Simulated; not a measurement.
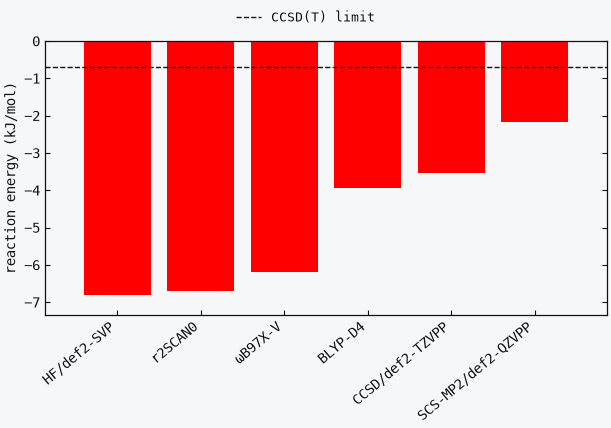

Electronic reaction energy of AlBSiH₆O ([AlH2][BH]O[SiH3]) + H₂O (O) → AlBH₄O (O[BH][AlH2]) + SiH₄O (O[SiH3]) (SMILES in brackets) at several levels (functionals in def2-TZVPP unless a basis is named), isolated molecules at PBE0-D4 triple-zeta geometries, minima by their frequencies, no zero-point or thermal terms. The line is frozen-core CCSD(T) at the basis limit (MP2 extrapolated from triple and quadruple zeta, plus CCSD(T) less MP2 in a smaller set). No dispersion term is added to r2SCAN0. The distance of HF/def2-SVP, CCSD/def2-TZVPP and SCS-MP2/def2-QZVPP to the limit includes basis error.

Question: What range do the values span, the line included?

Answer: From −6.8 kJ/mol (HF/def2-SVP) to −0.7 kJ/mol (CCSD(T) limit).

Question: Give the values.

Answer:
```
             level  kJ/mol  less CCSD(T) limit
       HF/def2-SVP    −6.8                −6.1
           r2SCAN0    −6.7                −6.0
           ωB97X-V    −6.2                −5.5
           BLYP-D4    −3.9                −3.2
   CCSD/def2-TZVPP    −3.6                −2.9
SCS-MP2/def2-QZVPP    −2.2                −1.5
     CCSD(T) limit    −0.7                 0.0
```

Note: one conformer of each flexible molecule.
